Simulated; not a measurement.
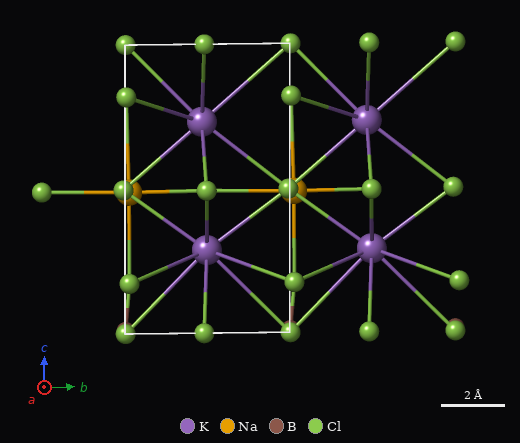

Starting structure of crystalline K₂NaBCl₆ (a generated structure, set up in P1) (coarse preliminary run). A ball-and-stick model of the cell of the calculation, repeated 1 × 2 × 1 with one cell outlined, seen along the a axis.

The calculation used DFT PBE, scalar-relativistic, plane waves, PAW.

Input
```yaml
crystal:
  lattice:
    - [5.4602045652, 0.041443269, 0.0375270866]
    - [0.041443269, 5.3062084119, 0.0306001681]
    - [0.0637278158, 0.0519646489, 9.2982972418]
  atoms:
    - { symbol: K, position: [0.5074455479, 0.4969261676, 0.2874111992] }
    - { symbol: K, position: [0.5049243864, 0.4664605087, 0.7316502419] }
    - { symbol: Na, position: [0.0131022738, 0.025034748, 0.4890917647] }
    - { symbol: B, position: [0.022891414, 0.0043632989, 0.0105045161] }
    - { symbol: Cl, position: [0.4723893769, 1.0040332778, -0.0001890475] }
    - { symbol: Cl, position: [0.4861534926, 0.9910322145, 0.4970507261] }
    - { symbol: Cl, position: [-0.0273710689, 0.4812752309, -0.0004140232] }
    - { symbol: Cl, position: [-0.000807522, 0.49570728, 0.492706765] }
    - { symbol: Cl, position: [0.0180567666, 0.0275231181, 0.1731534141] }
    - { symbol: Cl, position: [0.0032153328, 0.0076441556, 0.8190344435] }
basis:
  ecutwfc: 420
kpoints:
  mp_grid: { grid: [4, 4, 2] }
hamiltonian:
  xc: pbe
scf:
  occupations: { method: gaussian, width: 0.1 }
  lower_state_search: "off"
output:
  forces: true
  stress: true
  eigenvalues: true
relax:
  adjacent_minimum: "off"
  f_tol: 0.025
  max_steps: 60
  cell: { stress_tol: 0.25 }
```

Run as
```bash
dft run input.yaml --threads 1 --pin off --max-ram 2560MiB --backend cpu --events-out ev --progress --plain --runs-dir out
```

Q: Predict the outcome.

A: The atom that moves furthest relative to the cell is Cl7 (0.68 Å along [1 2 0]). Largest moves by element: Cl 0.68 Å, B 0.58 Å, K 0.44 Å, Na 0.27 Å. The volume changes by +4.0 %, with a 5.460 → 5.593 Å (+2.4 %), b 5.306 → 5.595 Å (+5.4 %), c 9.299 → 9.034 Å (−2.8 %), α 89.3° → 84.7°, β 89.2° → 84.6°. Some distances before and after: B4–Cl7 2.542 → 3.785 Å, K1–Cl9 3.849 → 4.966 Å, B4–Cl7 (another image) 2.797 → 1.852 Å, K2–Cl7 3.595 → 4.364 Å. New near contacts form: B4–Cl5 (2.46 → 1.85 Å), B4–Cl7 (2.80 → 1.85 Å). Among the angles between lasting bonds that change: Cl9–B4–Cl10 173.2° → 110.8°, Na3–Cl9–B4 175.1° → 131.7°, Na3–Cl10–B4 175.4° → 132.6°. The space group, which depends on the tolerance, stays P1 (No. 1). The energy falls by 394 meV per atom in 16 accepted moves (18 points after the start). Largest force component: 8.6 eV/Å at the start, 0.014 eV/Å at the end. Pressure: 2.52 GPa at the start and 0.02 GPa at the end. The line search rejected the trial step at point 13 of the run, counted from 0. The SCF was repeated once at an unchanged geometry on a basis and grid sized afresh for the cell, which shifted the energy by 0.2 meV per atom at most. Cost: 7.8 min on 1 thread of Arm Neoverse V1 (shared host), peak memory 0.61 GiB.

Final geometry:

```
K Na B Cl
1.0
     5.58677    0.03792    0.25351
     0.03656    5.58918    0.24745
     0.43203    0.43343    9.01303
K Na B Cl
2 1 1 6
Direct
  0.57306 0.53971 0.28909
  0.45885 0.43148 0.71691
  0.02422 0.97990 0.49969
  0.07782 0.91829 0.99930
  0.40385 0.96767 0.00335
  0.51983 0.97356 0.51516
  0.02067 0.59367 0.99612
  0.03382 0.48477 0.48328
  0.91262 0.02659 0.17058
  0.97527 0.08435 0.82651
```

The end point in the same view:

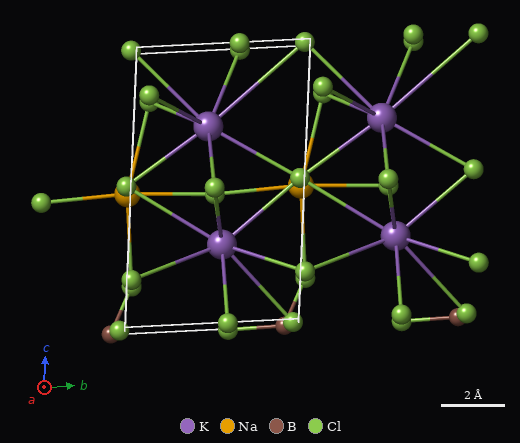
